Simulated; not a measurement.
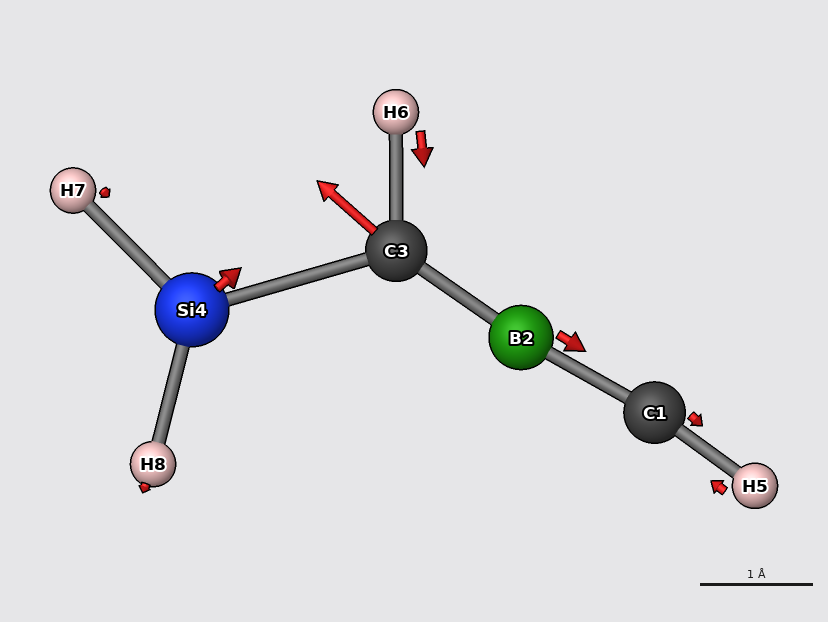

Arrows show the forces on the atoms, 0.1 Å of arrow for 1 eV/Å; forces under a tenth of the largest aren't drawn. The species has charge +1 and is a spin singlet. Level of theory: PBE0-D4/def2-TZVPP.

### On which atom is the force largest, and how large is it?

On C3: 7.07 eV/Å.

### Which bond do the forces act along most?

B2–C3, now 1.365 Å: the forces push its atoms apart, so a first step downhill lengthens it.

List the force components in the frame of the picture (x right, y up, z towards the viewer), in eV/Å.

```tsv
atom	Fx	Fy	Fz
C1	1.15	−1.04	0.12
B2	2.58	−1.60	0.19
C3	−5.29	4.68	0.28
Si4	2.27	1.93	−0.78
H5	−1.34	0.99	−0.21
H6	0.37	−3.39	−0.09
H7	0.60	−0.66	0.31
H8	−0.33	−0.91	0.16
```

Run time: the PBE0-D4/def2-TZVPP run behind this (8 atoms in its input) took 2.2 s of wall time on 4 threads (processor not recorded). The program was a development build.
